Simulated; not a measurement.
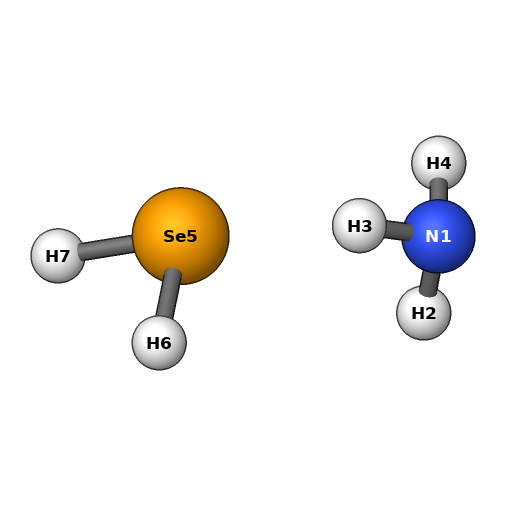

The questions are on Mulliken charges. Computed geometry: PBE-D4/def2-SVP optimisation. No frequency run is at hand to confirm it as a minimum. Method: RKS PBE-D4/def2-SVP.

List the Mulliken charges.

| atom | value (e) |
| --- | --- |
| N1 | −0.24 |
| H2 | 0.09 |
| H3 | 0.09 |
| H4 | 0.10 |
| Se5 | −0.14 |
| H6 | 0.05 |
| H7 | 0.05 |

Mulliken values depend strongly on the basis set and can even reverse the polarity of a bond.

The run behind this (7 atoms in its input) took 4.1 s of wall time on 2 threads of Intel Xeon 6975P-C. The host was shared, and the program was a development build.
